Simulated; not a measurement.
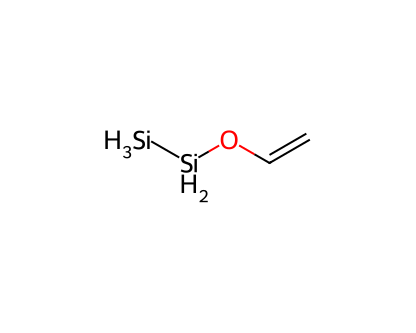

(Drawn from a calculation with the program.)

Question: Transcribe the drawing into SMILES.

Answer: C=CO[SiH2][SiH3]

Question: Give the formula, hydrogens included.

Answer: C2H8OSi2.

Question: An optimisation with PBE-D4/def2-SVP gave a structure of which point group?

Answer: C1. Other conformers may differ.

Timing: the run behind this (13 atoms in its input) took 17 s on 4 threads of Arm Neoverse V1. The host was shared, so the time is rough. The program was a development build.
